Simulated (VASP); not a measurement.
**KBr in VASP: how settings move the PBE single point**

Aim: see what changed inputs do to the PBE single point of KBr in the zincblende structure, under +2.6 % biaxial strain in x and y, free along z. This is a trial cell built on a prototype, not taken from a measured structure, and it needn't be the compound's ground state.

Program: VASP 6.6.1. PAW datasets, plane waves. All values are calculated for a non-magnetic (in the reference) cell, which may be hypothetical.

## 1. The system as given

The cell comes from an earlier relaxation with r2SCAN in another program, then strained, with the atoms relaxed again. Some of the altered inputs switch spin polarisation on.

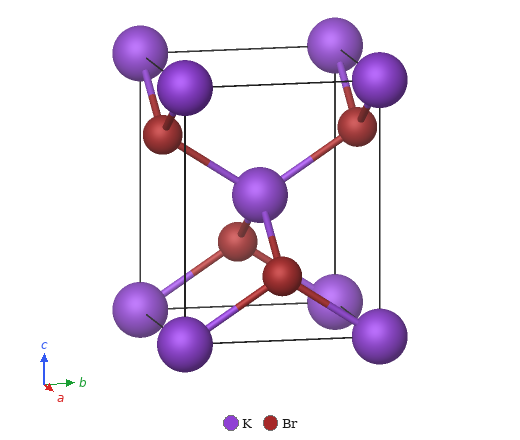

View slightly off an axis; potassium purple, bromine red. The conventional cell is drawn.

Coordinates:

```xyz
2
Lattice="0.0000 3.7827 3.4887 3.7827 0.0000 3.4887 3.7827 3.7827 0.0000" Properties=species:S:1:pos:R:3 pbc="T T T"
K     0.0000    0.0000    0.0000
Br    1.8914    1.8914    1.7444
```

## 2. Reference

File INCAR:

```
ENCUT = 520.000000
SIGMA = 0.020000
EDIFF = 1.00e-07
GGA = PE
PREC = Accurate
IBRION = -1
ISIF = 2
ISMEAR = -1
NBANDS = 15
NELM = 120
NSW = 0
LASPH = .TRUE.
LCHARG = .FALSE.
LWAVE = .FALSE.
LREAL = .FALSE.
```

File KPOINTS:

```
KPOINTS created by Atomic Simulation Environment
0
Gamma
6 6 6
0 0 0
```

File POSCAR:

```
K  Br
 1.0000000000000000
     0.0000000000000000    3.7827197545000000    3.4887121451000001
     3.7827197545000000    0.0000000000000000    3.4887121451000001
     3.7827197545000000    3.7827197545000000    0.0000000000000000
 K   Br
   1   1
Cartesian
  0.0000000000000000  0.0000000000000000  0.0000000000000000
  1.8913598772500000  1.8913598772500000  1.7443560725500000
```

A file KPOINTS_OPT adds named points for the levels; it doesn't enter the self-consistent loop.

Potentials: the recommended PBE PAW datasets, 16 valence electrons.

Run with:

```sh
$ mpirun -np 1 vasp_std
```

The closing lines of the self-consistent loop in OSZICAR:

```text
DAV:  12    -0.603393924287E+01   -0.14163E-04   -0.18975E-05   907   0.326E-02    0.577E-03
DAV:  13    -0.603393962130E+01   -0.37843E-06   -0.13070E-06  1295   0.660E-03    0.154E-03
DAV:  14    -0.603393970498E+01   -0.83678E-07   -0.21180E-07   948   0.293E-03
   1 F= -.60339397E+01 E0= -.60339397E+01  d E =-.649121E-11
```

Run time: 58 s. Hardware: 1 MPI rank of Intel Xeon Platinum 8488C, shared host; peak memory 0.27 GiB.

It gives: energy (σ→0) -6.0339 eV, pressure 0.29 GPa, gap on the mesh 4.25 eV.

## 3. Altered input 1

Changes to INCAR since step 2:

```diff
@@ -8,4 +8,2 @@
 ISMEAR = -1
-NBANDS = 15
-NELM = 120
 NSW = 0
@@ -15 +13,3 @@
 LREAL = .FALSE.
+NBANDS = 12
+NELM = 86
```

KPOINTS is that of step 2.

POSCAR is that of step 2.

Run with:

```sh
$ mpirun -np 1 vasp_std
```

Standard output, without the iteration lines:

```text
POSCAR found type information on POSCAR K Br
 POSCAR found :  2 types and       2 ions
 LDA part: xc-table for (Slater+PW92), standard interpolation
 POSCAR, INCAR and KPOINTS ok, starting setup
 FFT: planning ... GRIDC
 FFT: planning ... GRID_SOFT
 FFT: planning ... GRID
 WAVECAR not read
 entering main loop
```

OSZICAR:

```text
N       E                     dE             d eps       ncg     rms          rms(c)
DAV:   1     0.103556445779E+03    0.10356E+03   -0.65569E+03   720   0.111E+03
DAV:   2     0.267588825643E+01   -0.10088E+03   -0.93539E+02   828   0.250E+02
DAV:   3    -0.596172259529E+01   -0.86376E+01   -0.85979E+01   924   0.688E+01
DAV:   4    -0.635352462713E+01   -0.39180E+00   -0.39145E+00  1380   0.127E+01
DAV:   5    -0.635428877112E+01   -0.76414E-03   -0.76413E-03   908   0.634E-01    0.317E+00
DAV:   6    -0.604434554962E+01    0.30994E+00   -0.47799E-01   872   0.332E+00    0.224E+00
DAV:   7    -0.600889054486E+01    0.35455E-01   -0.23238E-01   900   0.261E+00    0.111E+00
DAV:   8    -0.602960368776E+01   -0.20713E-01   -0.24690E-02  1004   0.127E+00    0.194E-01
DAV:   9    -0.603173083808E+01   -0.21272E-02   -0.12515E-03   928   0.227E-01    0.133E-01
DAV:  10    -0.603388441711E+01   -0.21536E-02   -0.17220E-03   756   0.287E-01    0.257E-02
DAV:  11    -0.603393039619E+01   -0.45979E-04   -0.80163E-05   896   0.721E-02    0.990E-03
DAV:  12    -0.603393943476E+01   -0.90386E-05   -0.15211E-05   800   0.360E-02    0.413E-03
DAV:  13    -0.603393964550E+01   -0.21074E-06   -0.14255E-06  1044   0.809E-03    0.168E-03
DAV:  14    -0.603393970123E+01   -0.55727E-07   -0.32125E-07   804   0.455E-03
   1 F= -.60339397E+01 E0= -.60339397E+01  d E =-.247494E-10
```

Parts of OUTCAR:

```text
k-points           NKPTS =     30   k-points in BZ     NKDIM =     30   number of bands    NBANDS=     12

   NELECT =      16.0000    total number of electrons

   dimension x,y,z NGX =    40 NGY =   40 NGZ =   40
   dimension x,y,z NGXF=    80 NGYF=   80 NGZF=   80

  energy-cutoff  :      520.00
  volume of cell :       99.84
      direct lattice vectors                 reciprocal lattice vectors
     0.000000000  3.782719754  3.488712145    -0.132180027  0.132180027  0.143319362
     3.782719754  0.000000000  3.488712145     0.132180027 -0.132180027  0.143319362
     3.782719754  3.782719754  0.000000000     0.132180027  0.132180027 -0.143319362

 k-points in reciprocal lattice and weights: KPOINTS created by Atomic Simulation Env
   0.00000000  0.00000000  0.00000000       0.005
   0.16666667 -0.00000000  0.00000000       0.037
   0.33333333  0.00000000  0.00000000       0.037
   0.50000000 -0.00000000  0.00000000       0.019
   0.16666667  0.16666667  0.00000000       0.009
   0.33333333  0.16666667  0.00000000       0.037
   0.50000000  0.16666667  0.00000000       0.037
  -0.33333333  0.16666667  0.00000000       0.037
[... 22 more k-points ...]

 E-fermi :  -2.6189

 k-point     1 :       0.0000    0.0000    0.0000
  band No.  band energies     occupation
      1     -30.9022      2.00000
      2     -14.9921      2.00000
      3     -14.4059      2.00000
      4     -14.3965      2.00000
      5     -14.3965      2.00000
      6      -3.1382      2.00000
      7      -3.1382      2.00000
      8      -3.1065      2.00000
      9       1.1651      0.00000
     10       5.2433      0.00000
     11       5.7382      0.00000
     12       6.4049      0.00000

 k-point     2 :       0.1667   -0.0000    0.0000
  band No.  band energies     occupation
      1     -30.9018      2.00000
      2     -15.0527      2.00000
      3     -14.4046      2.00000
      4     -14.3986      2.00000
      5     -14.3320      2.00000
      6      -3.2481      2.00000
      7      -3.1409      2.00000
      8      -3.1067      2.00000
      9       1.5982      0.00000
     10       5.0628      0.00000
     11       5.4079      0.00000
     12       6.1512      0.00000

 k-point     3 :       0.3333    0.0000    0.0000
  band No.  band energies     occupation
      1     -30.9011      2.00000
      2     -15.1475      2.00000
      3     -14.4070      2.00000
      4     -14.4027      2.00000
      5     -14.2249      2.00000
      6      -3.4369      2.00000
      7      -3.1469      2.00000
      8      -3.0908      2.00000
      9       2.5673      0.00000
     10       4.8107      0.00000
     11       4.9378      0.00000
     12       5.2815      0.00000

 k-point     4 :       0.5000   -0.0000    0.0000
  band No.  band energies     occupation
      1     -30.9007      2.00000
      2     -15.1871      2.00000
      3     -14.4082      2.00000
      4     -14.4047      2.00000
      5     -14.1792      2.00000
      6      -3.5137      2.00000
      7      -3.1502      2.00000
      8      -3.0830      2.00000
      9       3.4133      0.00000
     10       3.8827      0.00000
     11       4.9361      0.00000
     12       5.2790      0.00000

[... the tables of k-points 5 to 30 left out ...]

  Total        0.1853785      0.1853785      0.1755497      0.0000000      0.0000000     -0.0000000
  in kB        2.9748604      2.9748604      2.8171316      0.0000000      0.0000000     -0.0000000
  external PRESSURE =       2.9222841 kB  Pullay stress =       0.0000000 kB

 POSITION                                       TOTAL-FORCE (eV/Angst)
 -----------------------------------------------------------------------------------
      0.00000      0.00000      0.00000        -0.000000     -0.000000      0.000000
      1.89136      1.89136      1.74436         0.000000      0.000000     -0.000000
 -----------------------------------------------------------------------------------
    total drift:                               -0.000000     -0.000000     -0.000000

  FREE ENERGIE OF THE ION-ELECTRON SYSTEM (eV)
  ---------------------------------------------------
  free  energy   TOTEN  =        -6.0339397012 eV

  energy  without entropy=       -6.0339397012  energy(sigma->0) =       -6.03393970
```

It took 48 s on 1 MPI rank of Intel Xeon Platinum 8488C, shared host; peak memory 0.25 GiB.

Changed: NBANDS = 12, NELM = 86. VASP runs to the end. Against the reference the energy moves by less than 0.1 meV/atom.

## 4. Altered input 2

File INCAR:

```
ENCUT = 520.000000
SIGMA = 0.020000
EDIFF = 1.00e-07
PREC = Accurate
IBRION = -1
ISIF = 2
ISMEAR = -1
NBANDS = 15
NSW = 0
LASPH = .TRUE.
LCHARG = .FALSE.
LWAVE = .FALSE.
LREAL = .FALSE.
NELECT = 15.5
GGA = PE
NELM = 75
```

KPOINTS is that of step 2.

POSCAR is that of step 2.

Run with:

```sh
$ mpirun -np 1 vasp_std
```

Printed to the terminal (iteration lines stand in OSZICAR):

```text
POSCAR found type information on POSCAR K Br
 POSCAR found :  2 types and       2 ions
 LDA part: xc-table for (Slater+PW92), standard interpolation
 POSCAR, INCAR and KPOINTS ok, starting setup
 FFT: planning ... GRIDC
 FFT: planning ... GRID_SOFT
 FFT: planning ... GRID
 WAVECAR not read
 entering main loop
 the old and the new charge density differ
    0.249E+00
```

OSZICAR:

```text
N       E                     dE             d eps       ncg     rms          rms(c)
DAV:   1     0.959098126279E+02    0.95910E+02   -0.58600E+03   900   0.812E+02
DAV:   2     0.302127369125E+01   -0.92889E+02   -0.86898E+02  1131   0.212E+02
DAV:   3    -0.380506232309E+01   -0.68263E+01   -0.67767E+01  1264   0.493E+01
DAV:   4    -0.416618936259E+01   -0.36113E+00   -0.36096E+00  1453   0.977E+00
DAV:   5    -0.416858528495E+01   -0.23959E-02   -0.23959E-02  1264   0.944E-01    0.249E+00
DAV:   6    -0.435542744852E+01   -0.18684E+00   -0.69188E-02  1145   0.117E+00    0.159E+00
DAV:   7    -0.434483704521E+01    0.10590E-01   -0.55363E-02  1264   0.929E-01    0.862E-01
DAV:   8    -0.434870060880E+01   -0.38636E-02   -0.28960E-02  1012   0.725E-01    0.257E-01
DAV:   9    -0.434970281297E+01   -0.10022E-02   -0.93367E-03   942   0.473E-01    0.128E-01
DAV:  10    -0.435018288311E+01   -0.48007E-03   -0.84880E-04   956   0.195E-01    0.645E-02
DAV:  11    -0.435020739476E+01   -0.24512E-04   -0.72752E-04  1019   0.115E-01    0.220E-02
DAV:  12    -0.435022471616E+01   -0.17321E-04   -0.77532E-05   963   0.594E-02    0.577E-03
DAV:  13    -0.435022653528E+01   -0.18191E-05   -0.65357E-06  1208   0.180E-02    0.294E-03
DAV:  14    -0.435022654629E+01   -0.11007E-07   -0.60539E-07  1071   0.568E-03
   1 F= -.43502265E+01 E0= -.43377480E+01  d E =-.249572E-01
```

Parts of OUTCAR:

```text
k-points           NKPTS =     30   k-points in BZ     NKDIM =     30   number of bands    NBANDS=     15

   NELECT =      15.5000    total number of electrons

   dimension x,y,z NGX =    40 NGY =   40 NGZ =   40
   dimension x,y,z NGXF=    80 NGYF=   80 NGZF=   80

  energy-cutoff  :      520.00
  volume of cell :       99.84
      direct lattice vectors                 reciprocal lattice vectors
     0.000000000  3.782719754  3.488712145    -0.132180027  0.132180027  0.143319362
     3.782719754  0.000000000  3.488712145     0.132180027 -0.132180027  0.143319362
     3.782719754  3.782719754  0.000000000     0.132180027  0.132180027 -0.143319362

 k-points in reciprocal lattice and weights: KPOINTS created by Atomic Simulation Env
   0.00000000  0.00000000  0.00000000       0.005
   0.16666667 -0.00000000  0.00000000       0.037
   0.33333333  0.00000000  0.00000000       0.037
   0.50000000 -0.00000000  0.00000000       0.019
   0.16666667  0.16666667  0.00000000       0.009
   0.33333333  0.16666667  0.00000000       0.037
   0.50000000  0.16666667  0.00000000       0.037
  -0.33333333  0.16666667  0.00000000       0.037
[... 22 more k-points ...]

 E-fermi :  -3.7107

 k-point     1 :       0.0000    0.0000    0.0000
  band No.  band energies     occupation
      1     -30.7098      2.00000
      2     -15.8289      2.00000
      3     -14.2132      2.00000
      4     -14.2132      2.00000
      5     -14.2108      2.00000
      6      -3.7508      1.76254
      7      -3.7483      1.73521
      8      -3.7483      1.73521
      9       1.4431      0.00000
     10       5.3827      0.00000
     11       5.8881      0.00000
     12       6.5469      0.00000
     13       6.5469      0.00000
     14       6.7687      0.00000
     15       7.2284      0.00000

 k-point     2 :       0.1667   -0.0000    0.0000
  band No.  band energies     occupation
      1     -30.7094      2.00000
      2     -15.8491      2.00000
      3     -14.2154      2.00000
      4     -14.2129      2.00000
      5     -14.1873      2.00000
      6      -3.8381      1.99658
      7      -3.7498      1.75162
      8      -3.7408      1.63665
      9       1.8464      0.00000
     10       5.2238      0.00000
     11       5.5773      0.00000
     12       6.3340      0.00000
     13       6.6230      0.00000
     14       7.0175      0.00000
     15       7.1450      0.00000

 k-point     3 :       0.3333    0.0000    0.0000
  band No.  band energies     occupation
      1     -30.7086      2.00000
      2     -15.8873      2.00000
      3     -14.2198      2.00000
      4     -14.2156      2.00000
      5     -14.1392      2.00000
      6      -3.9849      2.00000
      7      -3.7531      1.78560
      8      -3.7258      1.35951
      9       2.7860      0.00000
     10       5.0395      0.00000
     11       5.1168      0.00000
     12       5.4562      0.00000
     13       6.6254      0.00000
     14       6.8170      0.00000
     15       6.9269      0.00000

[... the tables of k-points 4 to 30 left out ...]

  Total       -0.9694925     -0.9694925     -1.1686016      0.0000000      0.0000000     -0.0000000
  in kB      -15.5579212    -15.5579212    -18.7531223      0.0000000      0.0000000     -0.0000000
  external PRESSURE =     -16.6229883 kB  Pullay stress =       0.0000000 kB

 POSITION                                       TOTAL-FORCE (eV/Angst)
 -----------------------------------------------------------------------------------
      0.00000      0.00000      0.00000        -0.000000     -0.000000      0.000000
      1.89136      1.89136      1.74436         0.000000      0.000000      0.000000
 -----------------------------------------------------------------------------------
    total drift:                                0.000000      0.000000      0.000000

  FREE ENERGIE OF THE ION-ELECTRON SYSTEM (eV)
  ---------------------------------------------------
  free  energy   TOTEN  =        -4.3502265463 eV

  energy  without entropy=       -4.3252693900  energy(sigma->0) =       -4.33774797
```

Wall time 50 s (1 MPI rank of Intel Xeon Platinum 8488C, shared host); peak memory 0.25 GiB.

Changed: NELECT = 15.5, NELM = 75. The run ends normally. Its total energy is on another scale than the reference's; the pressure goes from 0.3 to -1.7 GPa. The pressure of a charged cell depends on the background and is no physical response. The cell is charged, with a uniform background to balance it.

(Continued in part 2 of 2.)
